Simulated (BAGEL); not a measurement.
# A workflow on SiNH4ClO (SMILES N[SiH](O)Cl)

We compute a single-point energy (HF/6-31G*), then a single-point energy (NEVPT2(2,2)/6-31G*), then the energy (CASPT2(2,2)/6-31G*) of SiNH4ClO. 

Program for the calculation: BAGEL 1.2.2.

1 further run of the same task is left out (set aside as unsound or not needed).

## Step 1: The system as given

SiNH4ClO has 8 atoms, charge 0, and is taken as a singlet. SMILES: `N[SiH](O)Cl`. One bond was lengthened or shortened from a relaxed shape.

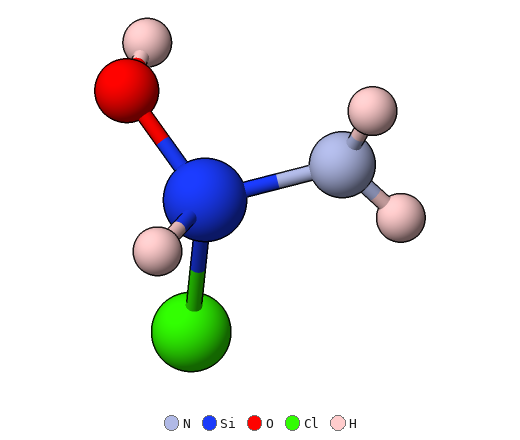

Viewed from a chosen angle; nitrogen light blue, silicon blue, oxygen red, chlorine green, hydrogen pink.

## Step 2: The energy at HF/6-31G(d) (density fitting with svp-jkfit, spherical functions) (run 1)

calc.json

```json
{ "bagel": [

{
  "title": "molecule",
  "basis": "6-31gs.json",
  "df_basis": "svp-jkfit",
  "geometry": [
    { "atom": "N", "xyz": [    -1.31733564,     2.07475677,    -0.13465432 ] },
    { "atom": "Si", "xyz": [     1.09055339,    -0.02624074,     0.19359110 ] },
    { "atom": "O", "xyz": [     1.14138702,    -1.22640580,     3.03233769 ] },
    { "atom": "Cl", "xyz": [     0.32711159,    -3.10217441,    -2.96101186 ] },
    { "atom": "H", "xyz": [    -2.20059363,     2.28716198,    -1.80460530 ] },
    { "atom": "H", "xyz": [    -1.42523900,     3.63718233,     0.94626902 ] },
    { "atom": "H", "xyz": [     3.68382455,     0.92504739,    -0.17169296 ] },
    { "atom": "H", "xyz": [    -0.42859744,    -1.86872371,     3.67446662 ] }
  ]
},

{ "title": "hf" },

{ "title": "print", "file": "orbitals.molden", "orbitals": true }

]}
```

The basis set 6-31G* is read from a file made from the Basis Set Exchange's data (not shown).

The run is started by

```sh
$ BAGEL_NUM_THREADS=1 BAGEL calc.json > calc.out
```

Standard output:

```text
* using 1 threads per process

  ===============================================================
  ===============================================================

  *** Geometry ***

  { "atom" : "N", "xyz" : [     -1.317336,      2.074757,     -0.134654 ] },
  { "atom" : "Si", "xyz" : [      1.090553,     -0.026241,      0.193591 ] },
  { "atom" : "O", "xyz" : [      1.141387,     -1.226406,      3.032338 ] },
[... 4 lines of this table left out ...]
  { "atom" : "H", "xyz" : [     -0.428597,     -1.868724,      3.674467 ] },

  Number of auxiliary basis functions:      482

  Since a DF basis is specified, we compute 2- and 3-index integrals:
    o Being stored without compression. Storage requirement is 0.020 GB

  Number of basis functions:       72
  Number of electrons      :       50

    * METHOD: MOLECULE                             0.24

  *** RHF ***

  === Nuclear Repulsion ===
   216.3821217784

      * DIIS with orbital gradients will be used.

  === RHF iteration (6-31gs.json) ===
      0       -879.88061798          0.02475243           0.07
      1       -880.06167905          0.01434561           0.07
      2       -880.13974903          0.00151495           0.07
[... 10 lines of this table left out ...]
     13       -880.14107119          0.00000001           0.07
    * SCF iteration converged.

    * Permanent dipole moment:
           (    0.592679,    -1.402153,    -0.773155) a.u.

    * METHOD: HF                                   1.13

    * METHOD: PRINT                                0.01

  ===============================================================
```

It took 1.5 s on 1 thread of Arm Neoverse V1, shared host; peak memory 0.15 GiB.

## Step 3: The energy at NEVPT2(2,2)/6-31G(d) (density fitting with svp-jkfit, spherical functions) (run 2)

nevpt2.json

```json
{ "bagel": [

{
  "title": "molecule",
  "basis": "6-31gs.json",
  "df_basis": "svp-jkfit",
  "geometry": [
    { "atom": "N", "xyz": [    -1.31733564,     2.07475677,    -0.13465432 ] },
    { "atom": "Si", "xyz": [     1.09055339,    -0.02624074,     0.19359110 ] },
    { "atom": "O", "xyz": [     1.14138702,    -1.22640580,     3.03233769 ] },
    { "atom": "Cl", "xyz": [     0.32711159,    -3.10217441,    -2.96101186 ] },
    { "atom": "H", "xyz": [    -2.20059363,     2.28716198,    -1.80460530 ] },
    { "atom": "H", "xyz": [    -1.42523900,     3.63718233,     0.94626902 ] },
    { "atom": "H", "xyz": [     3.68382455,     0.92504739,    -0.17169296 ] },
    { "atom": "H", "xyz": [    -0.42859744,    -1.86872371,     3.67446662 ] }
  ]
},

{
  "title": "hf",
  "charge": 0
},

{
  "title": "nevpt2",
  "nstate": 1,
  "nact": 2,
  "nclosed": 24,
  "charge": 0,
  "nspin": 0,
  "active": [22, 26],
  "maxiter": 200,
  "natocc": true,
  "ncore": 12
},

{
  "title": "print",
  "file": "orbitals.molden",
  "orbitals": true
}

]}
```

The basis set 6-31G* is read from a file made from the Basis Set Exchange's data (not shown).

The run is started by

```sh
$ BAGEL_NUM_THREADS=1 BAGEL nevpt2.json > nevpt2.out
```

Standard output:

```text
* using 1 threads per process

  ===============================================================
  ===============================================================

  *** Geometry ***

  { "atom" : "N", "xyz" : [     -1.317336,      2.074757,     -0.134654 ] },
  { "atom" : "Si", "xyz" : [      1.090553,     -0.026241,      0.193591 ] },
  { "atom" : "O", "xyz" : [      1.141387,     -1.226406,      3.032338 ] },
[... 4 lines of this table left out ...]
  { "atom" : "H", "xyz" : [     -0.428597,     -1.868724,      3.674467 ] },

[... 23 lines left out ...]
    * SCF iteration converged.
[... 1 line left out ...]
    * Permanent dipole moment:
[... 28 lines left out ...]
    * Second-order optimization converged. *
[... 9 lines left out ...]
     * ci vector, state   0, <S^2> = 0.0000
       2.     0.9935005166
       .2    -0.1138276048

  === DF-NEVPT2 calculation ===

    * 3-index integral transformation done
    * assembly done

      NEVPT2 correlation energy:   -0.5317624011      0.11

          (+0)     -0.4514854268
          (+0)'    -0.0219265440
          (+1)     -0.0175156079
          (+1)'    -0.0000000000
          (+2)     -0.0008299615
          (-1)     -0.0350491988
          (-1)'     0.0000000000
          (-2)     -0.0049556620

      NEVPT2 total energy:       -880.6854647689

    * METHOD: NEVPT2                               4.50

    * METHOD: PRINT                                0.01

  ===============================================================
```

It took 6 s on 1 thread of Arm Neoverse V1, shared host; peak memory 0.15 GiB.

## Step 4: A single-point energy at CASPT2(2,2)/6-31G(d) (density fitting with svp-jkfit, spherical functions) (run 3)

caspt2.json

```json
{ "bagel" : [

{
  "title" : "molecule",
  "basis" : "6-31gs.json",
  "df_basis" : "svp-jkfit",
  "geometry" : [
    { "atom" : "N", "xyz" : [ -1.31733564,  2.07475677, -0.13465432 ] },
    { "atom" : "Si", "xyz" : [  1.09055339, -0.02624074,  0.19359110 ] },
    { "atom" : "O", "xyz" : [  1.14138702, -1.22640580,  3.03233769 ] },
    { "atom" : "Cl", "xyz" : [  0.32711159, -3.10217441, -2.96101186 ] },
    { "atom" : "H", "xyz" : [ -2.20059363,  2.28716198, -1.80460530 ] },
    { "atom" : "H", "xyz" : [ -1.42523900,  3.63718233,  0.94626902 ] },
    { "atom" : "H", "xyz" : [  3.68382455,  0.92504739, -0.17169296 ] },
    { "atom" : "H", "xyz" : [ -0.42859744, -1.86872371,  3.67446662 ] }
  ]
},
{ "title" : "hf", "charge" : 0 },
{ "title" : "casscf", "nstate" : 1, "nact" : 2, "nclosed" : 24, "charge" : 0, "active" : [22, 26], "maxiter" : 200, "natocc" : true },
{ "title" : "print", "file" : "orbitals.molden", "orbitals" : true },
{ "title" : "smith", "method" : "caspt2", "ms" : true, "xms" : true, "sssr" : true, "shift" : 0.2, "shift_imag" : true, "ncore" : 12 }

]}
```

The basis set 6-31G* is read from a file made from the Basis Set Exchange's data (not shown).

The run is started by

```sh
$ BAGEL_NUM_THREADS=1 BAGEL caspt2.json > caspt2.out
```

Standard output:

```text
* using 1 threads per process

  ===============================================================
  ===============================================================

  *** Geometry ***

  { "atom" : "N", "xyz" : [     -1.317336,      2.074757,     -0.134654 ] },
  { "atom" : "Si", "xyz" : [      1.090553,     -0.026241,      0.193591 ] },
  { "atom" : "O", "xyz" : [      1.141387,     -1.226406,      3.032338 ] },
[... 4 lines of this table left out ...]
  { "atom" : "H", "xyz" : [     -0.428597,     -1.868724,      3.674467 ] },

[... 25 lines left out ...]
    * Permanent dipole moment:
[... 37 lines left out ...]
     * ci vector, state   0, <S^2> = 0.0000
[... 21 lines left out ...]
       #      aibj      arbs      arbi      airj      risj      airs      arst      rist         Etot      error   time
[... 9 lines left out ...]
      ------------------------------------------------------------------------------------------------------------------

    * CASPT2 energy : state  0     -880.6875691825
        w/o shift correction       -880.6851636395
        reference weight              0.8553470550

    * METHOD: SMITH                                0.52

  ===============================================================
```

Wall time 6.3 s (1 thread of Arm Neoverse V1, shared host); peak memory 0.15 GiB.

## Step 5: Results

| quantity | value |
| --- | --- |
| run 1, HF/6-31G*: total energy | -880.14107 Eh |
| run 1, HF/6-31G*: dipole moment | 4.34 D |
| run 1, HF/6-31G*: HOMO energy | -11.75 eV |
| run 1, HF/6-31G*: LUMO energy | 3.64 eV |
| run 1, HF/6-31G*: HOMO–LUMO gap | 15.39 eV |
| run 2, NEVPT2(2,2)/6-31G*: total energy | -880.68546 Eh |
| run 3, CASPT2(2,2)/6-31G*: total energy | -880.68757 Eh |
